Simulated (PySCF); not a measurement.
# F6P4 ((PF2)3P): what the fields show

```tsv
atom	x (Å)	y (Å)	z (Å)
F	-2.3745	1.2354	-0.0683
P	-0.7899	1.5286	-0.0809
F	-0.8360	2.3386	-1.4639
P	-0.1466	-0.4410	-0.8438
P	-0.6736	-0.9983	1.2264
F	-2.0126	-1.8307	0.9363
F	0.2565	-2.3106	1.3286
P	1.7043	0.1782	0.1883
F	2.1894	1.2683	-0.8951
F	2.6920	-0.9640	-0.3502
```

Geometry: GFN2-xTB.

Method: B3LYP/def2-SVPD, SCF density, gas phase (PySCF).

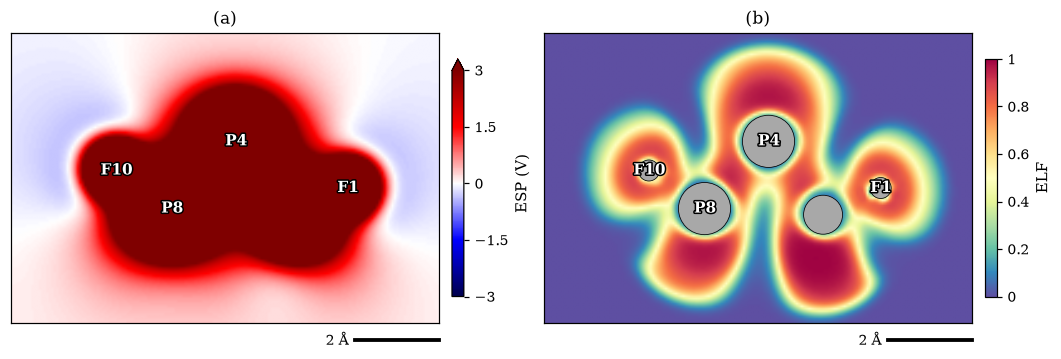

Figure 1. (a) molecular electrostatic potential; (b) ELF on the plane of atoms P4, P8 and F10. Grey discs cover the atomic cores in the ELF map.

What does the map show?

Answer.
- The plane passes through F and P nuclei.
- P–F (1.60 Å): the ELF peaks at about 0.85 in the valence shell of F, 0.6 Å from its nucleus, and is about 0.65 at the midpoint.
- P–P (2.21 Å): the ELF peaks at about 0.95 between the atoms, as expected for a shared electron pair.
- The ELF also peaks beside P2, P8, F1, F10 and P4, away from the bonds: lone-pair regions.
- In this plane, outside the dense part of the molecule, the potential is most negative (−0.3 V) near F10.

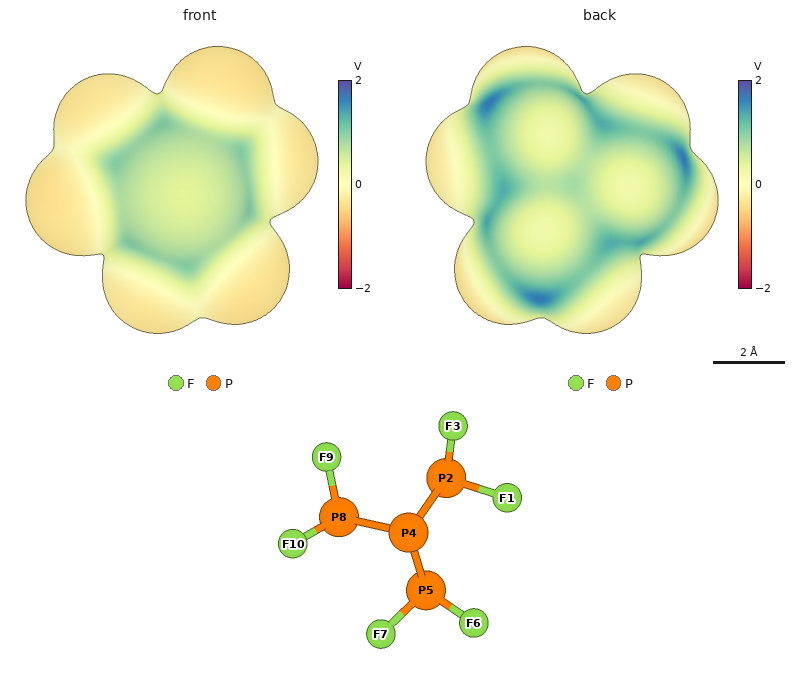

Figure 2. The molecular electrostatic potential painted on the density surface at 0.002 e/bohr³, seen from the front and from behind; red is negative and blue positive. The bare structure is drawn below in the same view.

Which sites attract a positive test charge, and which a negative one?

Answer. A positive charge is drawn to the negative regions and a negative charge to the positive ones. The most negative region (about −0.4 V) lies over F3, F6 and F10, the most positive (about +1.6 V) over P2, P5 and P8.

Run time: the TDDFT B3LYP/def2-SVPD run behind this (10 atoms in its input) took 1.9 min of wall time on one thread (processor not recorded).
